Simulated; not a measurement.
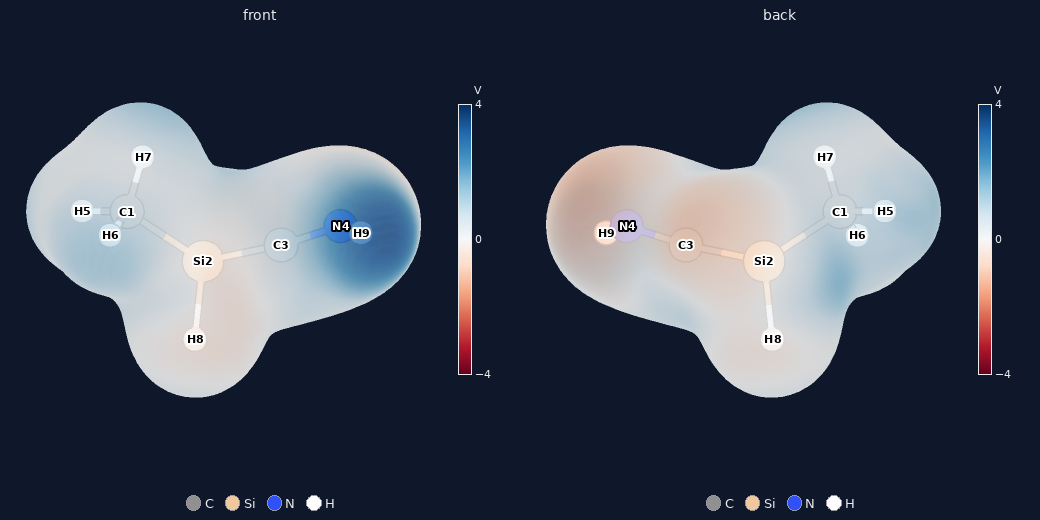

The picture shows: C2H5NSi. The electrostatic potential painted on the density surface at 0.004 e/bohr³, seen from the front and from behind; red is negative and blue positive.

Geometry: PBE0-D4/def2-TZVP.

All numbers below come from an electronic-structure code, RKS PBE0-D4/def2-TZVPP.

```csv
atom,x (Å),y (Å),z (Å)
C,-0.3476,1.4284,-1.0725
Si,-1.2741,-0.0313,-0.3086
C,-0.1933,-0.8327,0.8688
N,0.4645,-1.6904,1.4010
H,-0.8983,1.7853,-1.9455
H,-0.2254,2.2598,-0.3775
H,0.6370,1.1039,-1.4151
H,-2.3983,0.4162,0.5651
H,0.9761,-1.5169,2.2637
```

> Which sites attract a positive test charge, and which a negative one?

A positive charge is drawn to the negative regions and a negative charge to the positive ones. The most negative region (about −1.1 V) lies over N4, the most positive (about +3.3 V) over H9. N4 is a likely acceptor of a hydrogen bond.

The PBE0-D4/def2-TZVPP run behind this (9 atoms in its input) took 3.4 s of wall time on 2 threads of Intel Xeon Platinum 8488C. The host was shared, so the time is rough. The program was a development build.
